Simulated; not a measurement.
# What SrZrO3 (model cell, started as cubic perovskite with Zr in the octahedra) distorts into, part 3 of 3

Aim: this structure of SrZrO3 (model cell, started as cubic perovskite with Zr in the octahedra) is to be tested for unstable modes, and one is followed downhill.

DFT PBEsol, scalar-relativistic, plane waves, PAW; PAW set soft_1.

So far. Step 5 (Energy along the mode, all amplitudes (two of the runs …): The lowest of the steps tried is at 0.45 Å, 41.1 meV/atom below the parent; the bottom of the well need not coincide with a step. Step 7 (The new phase in its own primitive cell): The largest force component left is 0.11 meV/Å and the pressure is -0.002 GPa, within the tolerances set. The cell now holds 13.73 Å³/atom. The relaxed cell has a = 5.809, c = 14.097 Å (conventional setting).

The structure was built from a prototype and need not be the compound's stable phase.

## Step 8: Modes of the new phase, k-mesh 6×6×6

A relaxed structure may still be a saddle point, so its zone-centre modes are computed. The response to a homogeneous field gives the Born charges and the dielectric tensor.

File input.yaml:

```yaml
crystal:
  lattice:
    - [2.9044309199, 1.6768739735, 4.6989634353]
    - [-2.9044309199, 1.6768739735, 4.6989634353]
    - [0.0, -3.3537479469, 4.6989634353]
  atoms:
    - { symbol: Sr, position: [0.25, 0.25, 0.25] }
    - { symbol: Sr, position: [0.75, 0.75, 0.75] }
    - { symbol: Zr, position: [0.5, 0.5, 0.5] }
    - { symbol: Zr, position: [0.0, 0.0, 0.0] }
    - { symbol: O, position: [0.8202980711, 0.25, 0.6797019289] }
    - { symbol: O, position: [0.1797019289, 0.75, 0.3202980711] }
    - { symbol: O, position: [0.3202980711, 0.1797019289, 0.75] }
    - { symbol: O, position: [0.6797019289, 0.8202980711, 0.25] }
    - { symbol: O, position: [0.75, 0.3202980711, 0.1797019289] }
    - { symbol: O, position: [0.25, 0.6797019289, 0.8202980711] }
kpoints:
  mp_grid: { grid: [6, 6, 6] }
hamiltonian:
  xc: pbesol
  pseudopotentials: { kind: paw, paw: { folder: soft_1 }, xc_functional: pbe }
scf:
  occupations: { method: fixed }
output:
  eigenvalues: true
phonons:
  method: dfpt
  dielectric: true
  rigid_motions: translations
```

Command:

```bash
> dft run input.yaml --threads 4 --pin off --max-ram 16384MiB --backend cpu --events-out ev --progress --plain --runs-dir out
```

Numbers of over 12 decimals in the logs are rounded to 6 here.

The log of the run:

```text
[...]
Crystal: 10 atoms, lattice volume = 137.314 Å³
Basis set: ecut = 420 eV, 2721 PW (Γ), exchange–correlation on 80×80×80 points (8 copies of the dense FFT grid, shifted against one another)
Bands: 50, of which v1, the nominal top of the filled ones, is band 40 counted from 1 (39 counted from 0)
Symmetry: 12 space group operations
k-points: 112 of 216 (irreducible under 1 space group operation, time reversal used)
[...]
SCF iter   1: F=—  HF=-18625.768010 eV  |F-HF|=—  |Δ(HF+E_count)|=         —  Δρ=5.72e-2  dr2=3.28e0  ethr=3.10e-3  ⟨swp⟩=5.8  Hψ=23506  notcnv=0  defer=782
[...]
SCF iter  10: F=-18625.211380 eV  HF=-18625.211380 eV  |F-HF|=3.64e-12  |Δ(HF+E_count)|=  9.09e-11  Δρ=8.08e-8  dr2=7.79e-12  ethr=1.00e-12  ⟨swp⟩=21.1  Hψ=47100  notcnv=0
SCF 1 converged in 10 iterations: F = -18625.211380 eV  dr2 = 7.79e-12
[...]
NSCF: frozen V_eff on 6 k-points
DFPT response loops at Γ: preconditioner auto → none (the input reference at scf.mixing.eps_inf says where Resta's filter doesn't serve); β = 0.50; Broyden in place of MSR1
SCF converged after 10 iterations
Free energy (F): -18625.211380 eV
[...]
Internal energy: -18625.211380 eV  (E = F + TS)
E sigma→0 (E₀):  -18625.211380 eV
Fermi energy:    8.961889 eV
[...]
--- Band table (eV; the first three rows and the last of 112) ---
  k-point 0: bands = [... 36 lower, 8.6998, 8.7538, 8.7538, 8.9293, 12.6671, 12.7669, 12.7669, 14.3490, ... 6 higher]
  k-point 1: bands = [... 36 lower, 8.6143, 8.7570, 8.7856, 8.8460, 12.9347, 13.0268, 13.0355, 14.7418, ... 6 higher]
  k-point 2: bands = [... 36 lower, 8.4372, 8.6722, 8.7362, 8.7798, 13.5354, 13.6559, 13.6850, 14.8961, ... 6 higher]
  k-point 111: bands = [... 36 lower, 8.3231, 8.3231, 8.4184, 8.4184, 14.3323, 14.3323, 14.4145, 14.4145, ... 6 higher]
--- Phonons (Γ-DFPT): 6 representative perturbations + reference, on 112 of 216 k-points (Σ response iterations 24) ---
  k mesh reduced under 1 symmetry operation, with k and −k counted as one. Each operation leaves every solved perturbation unchanged. A smaller set is not considered because the run solves the response to a homogeneous field
  ASR residual: 9.385e-5 → 0.000e0 eV/Å²; symmetrization residual: 5.140e-6 eV/Å²
  ASR residual per site (eV/Å²): 9.38e-5 9.38e-5 5.88e-5 5.88e-5 2.34e-5 2.34e-5 2.41e-5 2.41e-5 2.34e-5 2.34e-5
  Γ frequencies (cm⁻¹): -47.77 -47.77 -32.53 0.00 0.00 0.00 77.17 112.37 112.37 166.47 166.47 187.59 187.59 202.75 229.85 229.85 265.66 278.37 321.81 321.81 325.10 349.05 397.96 397.96 485.02 514.67 514.67 551.94 551.94 790.45
  ε∞ (high-frequency dielectric tensor):
        4.705007    -0.000000     0.000000
        0.000000     4.705007    -0.000000
        0.000000    -0.000000     4.563390
  softest optical mode at Γ: -47.77 cm⁻¹; the repairs (sum rule, projections) moved no ω² at Γ by more than (1.76 cm⁻¹)²
  Born effective charges Z* (e; rows j = field, columns β = displacement):
    site 0:
         2.56652    0.00000    0.00000
         0.00000    2.56652   -0.00000
         0.00000   -0.00000    2.37316
    site 1:
         2.56652    0.00000    0.00000
         0.00000    2.56652   -0.00000
        -0.00000   -0.00000    2.37316
    site 2:
         6.02795    0.45804   -0.00000
        -0.45804    6.02795   -0.00000
         0.00000   -0.00000    5.77710
    site 3:
         6.02795   -0.45804    0.00000
         0.45804    6.02795   -0.00000
        -0.00000   -0.00000    5.77710
    site 4:
        -3.29245    0.74067   -1.14623
         0.74067   -2.43720    0.66177
        -1.20647    0.69656   -2.71675
    site 5:
        -3.29245    0.74067   -1.14623
         0.74067   -2.43720    0.66177
        -1.20647    0.69656   -2.71675
    site 6:
        -2.00957    0.00000    0.00000
         0.00000   -3.72008   -1.32355
         0.00000   -1.39311   -2.71675
    site 7:
        -2.00957    0.00000    0.00000
         0.00000   -3.72008   -1.32355
         0.00000   -1.39311   -2.71675
    site 8:
        -3.29245   -0.74067    1.14623
        -0.74067   -2.43720    0.66177
         1.20647    0.69656   -2.71675
    site 9:
        -3.29245   -0.74067    1.14623
        -0.74067   -2.43720    0.66177
         1.20647    0.69656   -2.71675
  Z* charge neutrality: 5.268e-5 e pre-enforcement
  k-mesh period / interband length: 34.6 Å / 1.58 Å = 21.92 at k = (0.0000, 0.0000, 0.0000), direct gap 3.738 eV — 14 or more, which is no proof of convergence
  optical modes at Γ without the LO–TO term, one row a degenerate level:
      ω (cm⁻¹)  modes    IR ((D/Å)²/amu)
        -47.77      2             0.0000
        -32.53      1            26.1583
         77.17      1             0.0000
        112.37      2            21.5338
        166.47      2             0.0000
        187.59      2            22.5606
        202.75      1            30.7578
[...]
optical modes at Γ + LO–TO along q̂ = [1.0000, 0.0000, 0.0000]:
      ω (cm⁻¹)  modes    IR ((D/Å)²/amu)
[...]
optical modes at Γ + LO–TO along q̂ = [0.0000, 1.0000, 0.0000]:
      ω (cm⁻¹)  modes    IR ((D/Å)²/amu)
[...]
optical modes at Γ + LO–TO along q̂ = [0.0000, 0.0000, 1.0000]:
      ω (cm⁻¹)  modes    IR ((D/Å)²/amu)
[...]
229.85      2            71.0195
        265.66      1             0.0000
        278.37      1             0.0000
        321.81      2            29.5255
        325.10      1             0.0000
        337.10      1             8.0047
        349.05      1             0.0000
        397.96      2             0.0000
        514.67      2            69.1020
        551.94      2             0.0000
        699.29      1            91.9180
        790.45      1             0.0000
```

It took 5 min on 4 threads of Arm Neoverse V1, shared host; peak memory 3 GiB.

Numbers from this step:

* sum-rule residual before enforcement: 9.38e-5 eV/Å²
* miss of the charge sum rule: 5.27e-5 e
* point group: -3m
* highest optical mode at the zone centre (no LO-TO term): 790.5 cm⁻¹
* lowest optical zone-centre mode: -47.77 cm⁻¹
* mean high-frequency dielectric constant: 4.658
* largest Born charge (third of the trace): 5.944 e
* top of the zone-centre spectrum with the field: 790.5 cm⁻¹

Without the LO-TO term. Patterns of degenerate modes are one choice out of their space. Modes at Γ, with each element's share of the kinetic energy (negative means imaginary):

| mode | frequency (cm⁻¹) | symmetry | Sr % | Zr % | O % |
| --- | --- | --- | --- | --- | --- |
| 1 | -47.8 | Eg | 19 | 0 | 81 |
| 2 | -47.8 | Eg | 19 | 0 | 81 |
| 3 | -32.5 | A2u | 47 | 3 | 50 |
| 4 | 0.0 | acoustic | 39 | 40 | 21 |
| 5 | 0.0 | acoustic | 39 | 40 | 21 |
| 6 | 0.0 | acoustic | 39 | 40 | 21 |
| 7 | 77.2 | A2g | 97 | 0 | 3 |
| 8 | 112.4 | Eu | 28 | 4 | 68 |
| 9 | 112.4 | Eu | 28 | 4 | 68 |
| 10 | 166.5 | Eg | 81 | 0 | 19 |
| 11 | 166.5 | Eg | 81 | 0 | 19 |
| 12 | 187.6 | Eu | 25 | 50 | 25 |
| 13 | 187.6 | Eu | 25 | 50 | 25 |
| 14 | 202.8 | A2u | 14 | 55 | 31 |
| 15 | 229.8 | Eu | 8 | 22 | 69 |
| 16 | 229.8 | Eu | 8 | 22 | 69 |
| 17 | 265.7 | A1g | 0 | 0 | 100 |
| 18 | 278.4 | A1u | 0 | 59 | 41 |
| 19 | 321.8 | Eu | 0 | 82 | 18 |
| 20 | 321.8 | Eu | 0 | 82 | 18 |
| 21 | 325.1 | A1u | 0 | 41 | 59 |
| 22 | 349.1 | A2g | 3 | 0 | 97 |
| 23 | 398.0 | Eg | 0 | 0 | 100 |
| 24 | 398.0 | Eg | 0 | 0 | 100 |
| 25 | 485.0 | A2u | 0 | 2 | 98 |
| 26 | 514.7 | Eu | 0 | 2 | 98 |
| 27 | 514.7 | Eu | 0 | 2 | 98 |
| 28 | 551.9 | Eg | 0 | 0 | 100 |
| 29 | 551.9 | Eg | 0 | 0 | 100 |
| 30 | 790.5 | A2g | 0 | 0 | 100 |

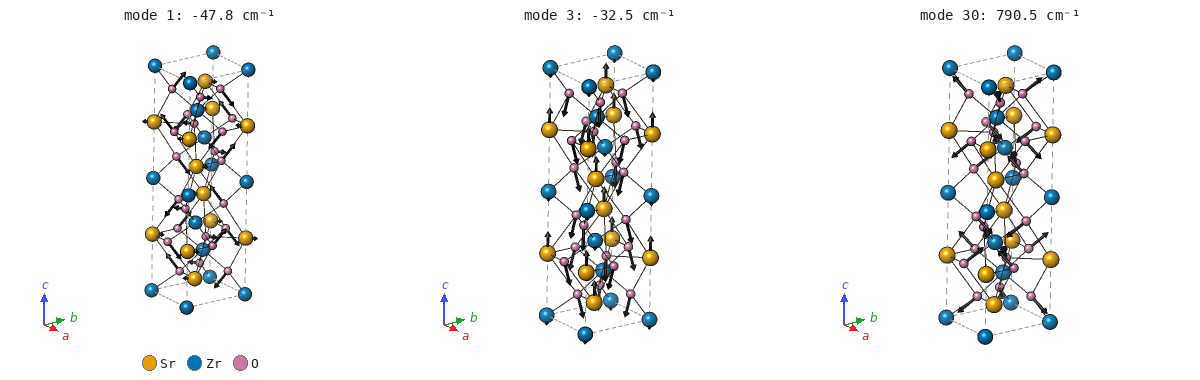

Displacement patterns of modes 1, 3 and 30 at Γ; arrows are exaggerated. Bonds to atoms that aren't drawn are left out. Some periodic images of atoms are drawn too.

Optical modes at the zone centre, without and with the macroscopic field of the longitudinal modes; each column is sorted by frequency, so a row need not hold one and the same mode. Modes with and without the field, by row:

| rank among optical modes | no field (cm⁻¹) | q along (1, 0, 0) (cm⁻¹) | q along (0, 0, 1) (cm⁻¹) |
| --- | --- | --- | --- |
| 1 | -47.8 | -47.8 | -47.8 |
| 2 | -47.8 | -47.8 | -47.8 |
| 3 | -32.5 | -32.5 | 77.2 |
| 4 | 77.2 | 77.2 | 112.4 |
| 5 | 112.4 | 112.4 | 112.4 |
| 6 | 112.4 | 131.9 | 121.3 |
| 7 | 166.5 | 166.5 | 166.5 |
| 8 | 166.5 | 166.5 | 166.5 |
| 9 | 187.6 | 187.6 | 187.6 |
| 10 | 187.6 | 197.8 | 187.6 |
| 11 | 202.8 | 202.8 | 229.8 |
| 12 | 229.8 | 229.8 | 229.8 |
| 13 | 229.8 | 265.7 | 265.7 |
| 14 | 265.7 | 278.4 | 278.4 |
| 15 | 278.4 | 295.2 | 321.8 |
| 16 | 321.8 | 321.8 | 321.8 |
| 17 | 321.8 | 325.1 | 325.1 |
| 18 | 325.1 | 349.1 | 337.1 |
| 19 | 349.1 | 398 | 349.1 |
| 20 | 398 | 398 | 398 |
| 21 | 398 | 413.5 | 398 |
| 22 | 485 | 485 | 514.7 |
| 23 | 514.7 | 514.7 | 514.7 |
| 24 | 514.7 | 551.9 | 551.9 |
| 25 | 551.9 | 551.9 | 551.9 |
| 26 | 551.9 | 712.2 | 699.3 |
| 27 | 790.5 | 790.5 | 790.5 |

Born charge (rows field, columns displacement) (e), principal values of the symmetric part by kind of site:

| atom | atoms with these values | low | middle | high | mean |
| --- | --- | --- | --- | --- | --- |
| Sr1 | 2 | 2.37 | 2.57 | 2.57 | 2.50 |
| Zr3 | 2 | 5.78 | 6.03 | 6.03 | 5.94 |
| O5 | 6 | -4.67 | -2.01 | -1.77 | -2.82 |

In full for Zr3:

```
 6.03  0.46  0.00
-0.46  6.03  0.00
 0.00  0.00  5.78
```

High-frequency dielectric tensor:

```
4.71 0.00 0.00
0.00 4.71 0.00
0.00 0.00 4.56
```

Transverse modes; imaginary modes are left out. Lines of the infrared spectrum (strongest = 100):

| position (cm⁻¹) | label | relative intensity |
| --- | --- | --- |
| 77 | A2g | 0.0 |
| 112 | Eu | 30 |
| 166 | Eg | 0.0 |
| 188 | Eu | 32 |
| 203 | A2u | 43 |
| 230 | Eu | 100 |
| 266 | A1g | 0.0 |
| 278 | A1u | 0.0 |
| 322 | Eu | 42 |
| 325 | A1u | 0.0 |
| 349 | A2g | 0.0 |
| 398 | Eg | 0.0 |
| 485 | A2u | 61 |
| 515 | Eu | 97 |
| 552 | Eg | 0.0 |
| 790 | A2g | 0.0 |

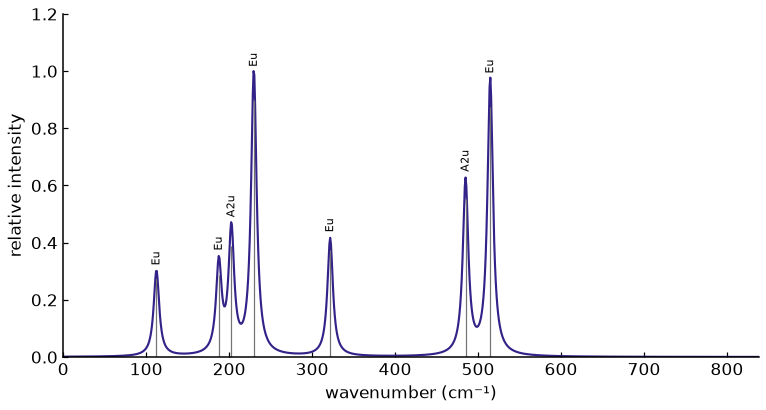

The infrared spectrum, broadened with Lorentzians of width 8 cm⁻¹; bars mark the lines.

Before it was imposed, the acoustic sum rule was missed by 9.4e-5 eV/Å² and the charge sum rule by 5.3e-5 e. Small misses are needed for a sound result but don't prove that mesh and cutoff are converged. The lowest optical mode is imaginary, 47.8i cm⁻¹, so the energy falls along it.

## Step 9: Results

```yaml
unstable_mode_of_the_parent: q = (-0.5, -0.5, -0.5), 183i cm⁻¹
depth_at_the_lowest_point_sampled: 41.1 meV/atom
largest_atomic_shift_at_that_point: 0.45 Å
space_group_reached_within_0p01_a: R-3c
energy_gained_over_the_parent_first_relaxation_on_the_mesh_of_the_frozen_mode: 49.2 meV/atom
volume_per_atom_phase_reached: 13.7 Å³
gap_on_the_k_mesh_phase_reached: 3.71 eV
lowest_optical_zone_centre_mode_phase_reached: -47.8 cm⁻¹
highest_optical_mode_at_the_zone_centre_no_lo_to_term_phase_reached: 790 cm⁻¹
```

**Reading.** Along this mode the structure falls into R-3c, 49.2 meV/atom below the parent. At the parent's cell the well is 41.07 meV/atom deep on the steps tried, with its lowest point at a shift of 0.45 Å. Relaxing atoms and cell changes the gain by +8.16 meV/atom against the lowest step (energies at zero smearing). The new phase still has an imaginary mode at the zone centre of its cell, so it is a saddle point on the way to a lower structure. Of the 4 patterns followed to their end from this parent, this one ends 2.96 meV/atom above the lowest, Imma. Each path keeps the symmetry of its pattern, so a lower phase may lie along a pattern not tried. The PAW files were made for PBE and serve the other functionals too. The starting cell was built on a prototype and not taken from a measurement, so the phase need not exist.

[Logs are printed without paths, hosts, clocks, repeated set-up lines and the standing remarks that a program may print on its own settings, such as how far it seeks lower states.]

[Hosts, paths, dates, database ids (printed as entryN), source tags and the programs' standing remarks are cut or masked in the printed files.]
